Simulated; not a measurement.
# CH3BOZn: what the fields show

Input file:

```
crystal:
  periodic: [false, false, false]
  atoms:
    - {symbol: B, position_ang: [0.702666, -0.323284, -0.312640]}
    - {symbol: C, position_ang: [-0.692126, 0.184967, -0.601353]}
    - {symbol: O, position_ang: [0.581706, 0.970097, -0.597207]}
    - {symbol: Zn, position_ang: [0.402375, -0.425410, 2.965448]}
    - {symbol: H, position_ang: [1.581062, -1.085899, -0.095153]}
    - {symbol: H, position_ang: [-1.138708, 0.119979, -1.589654]}
    - {symbol: H, position_ang: [-1.375774, 0.491650, 0.184860]}
basis:
  gaussian: {orbitals: def2-TZVPP}
hamiltonian: {xc: pbe0, dispersion: d4}
output: {orbitals: {seedname: orbitals}}
```

Command:

```sh
dft run in.yaml --threads 2 --pin off --events-out ev --progress --plain --max-ram 4352MiB
```

Geometry: PBE0-D4/def2-TZVP; at this geometry the atoms fall into two loosely joined parts.

All numbers below come from RKS PBE0-D4/def2-TZVPP.

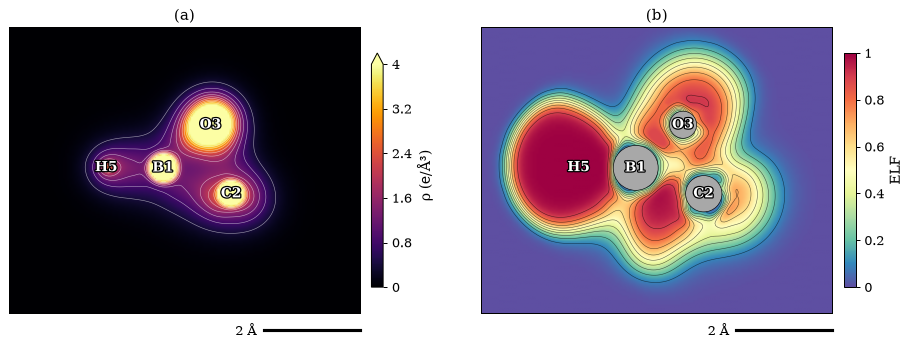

Figure 1. (a) total electron density; (b) electron localisation function on the plane of atoms B1, O3 and C2. Grey discs cover the atomic cores in the ELF map.

**What do the fields say about this system?**

Atoms in the plane: B, C, O and H. B–O (1.33 Å): ρ is about 2.2 e/Å³ halfway; the ELF peaks at about 0.90 between the atoms, as expected for a short, strongly polar bond. C–O (1.50 Å): ρ at the midpoint is about 1.7 e/Å³, with its minimum of 1.5 e/Å³ about 0.6 Å from C; the ELF peaks at about 0.80 between the atoms (a polar covalent bond). C–B (1.51 Å): ρ at the midpoint is about 1.4 e/Å³; the ELF peaks at about 0.85 between the atoms (localised, covalent bonding). B–H (1.18 Å): ρ at the midpoint is about 1.3 e/Å³; the ELF climbs to about 1 towards the hydrogen, as it does in any bond to H: a covalent bond by its length. The ELF also peaks beside O3, away from the bonds: lone-pair regions.

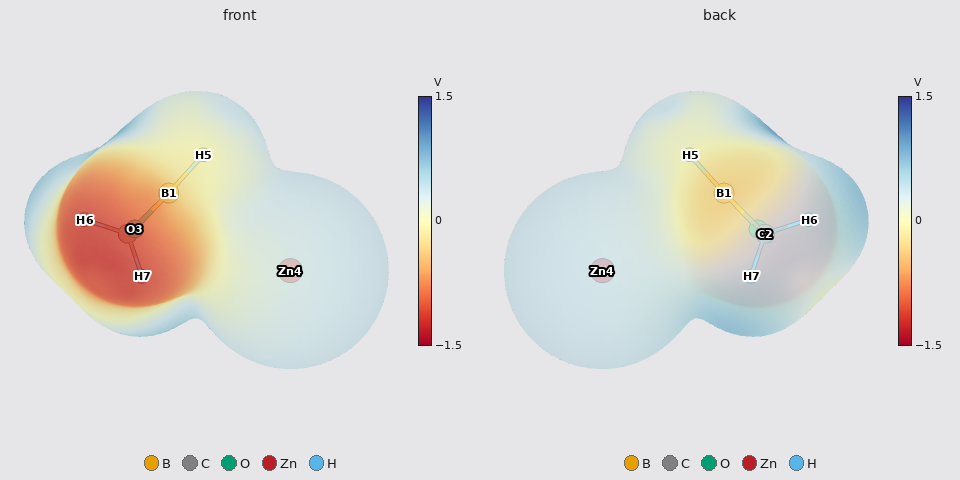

Figure 2. The molecular electrostatic potential painted on the density surface at 0.001 e/bohr³, seen from the front and from behind; red is negative and blue positive.

**Describe the electrostatic potential map.**

The most negative region (about −1.2 V, or −28 kcal/mol for a unit charge) lies over O3, the most positive (about +0.8 V, or +18 kcal/mol for a unit charge) over B1. O3 is a likely acceptor of a hydrogen bond.

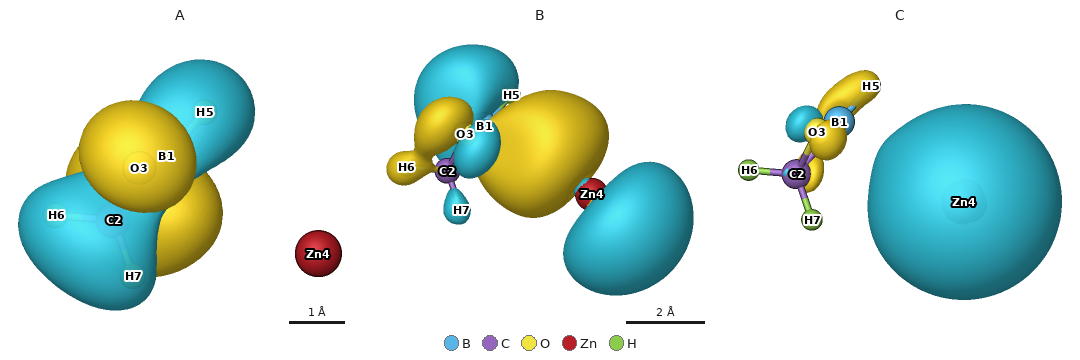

Figure 3. Three frontier orbitals at ±0.06 Å⁻³ᐟ² (yellow and cyan are the two phases), in no order.

**Which picture is the HOMO−1, the HOMO and the LUMO?**

A is the HOMO−1 (−8.25 eV). It lies mainly on C2 (about 40 %), O3 (about 25 %) and B1 (about 25 %). C is the HOMO (−6.68 eV). Its weight (Hirshfeld) is mainly on Zn4 (about 95 %). B is the LUMO (−1.12 eV). It lies mainly on Zn4 (about 50 %), B1 (about 30 %), O3 (about 10 %) and H5 (about 5 %).

**What is the HOMO–LUMO gap?**

5.56 eV between the orbital energies.

Time and hardware: the PBE0-D4/def2-TZVPP single point behind this (7 atoms in its input) needed 3.4 s on 2 threads of Arm Neoverse V2. The host was shared, so the time is rough. The program was a development build.
